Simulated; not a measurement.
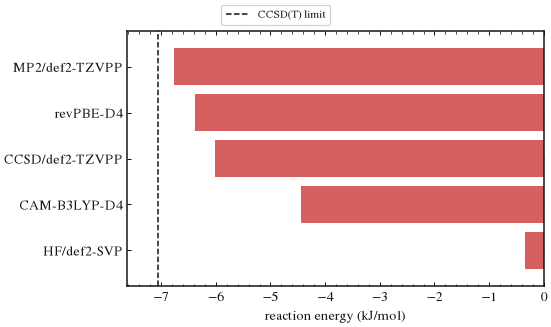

Electronic reaction energy of GeH₂ClF ([F][GeH2][Cl]) + HBr (Br) → GeH₂BrF ([F][GeH2][Br]) + HCl (Cl) (SMILES in brackets) at several levels (functionals in def2-TZVPP unless a basis is named), isolated molecules at PBE0-D4 triple-zeta geometries, minima by their frequencies, no zero-point or thermal terms. The line is frozen-core CCSD(T) at the basis limit (MP2 extrapolated from triple and quadruple zeta, plus CCSD(T) less MP2 in a smaller set). The distance of MP2/def2-TZVPP, CCSD/def2-TZVPP and HF/def2-SVP to the limit includes basis error.

What do zero-point energy and temperature add?

Zero-point change 0.8 kJ/mol; at 298.15 K and 1 bar the CCSD(T) limit plus thermal terms gives an enthalpy of reaction of −5.8 and a free energy of −5.8 kJ/mol (harmonic PBE0-D4 modes, ideal gas).

Give the values.

```
          level  kJ/mol  less CCSD(T) limit
 MP2/def2-TZVPP    −6.8                 0.3
      revPBE-D4    −6.4                 0.7
CCSD/def2-TZVPP    −6.0                 1.0
   CAM-B3LYP-D4    −4.4                 2.6
    HF/def2-SVP    −0.3                 6.7
  CCSD(T) limit    −7.1                 0.0
```

Known limits of this run: no scalar relativity up to krypton; outer-core shells are correlated without core-valence functions, which makes the correlated values less sure.
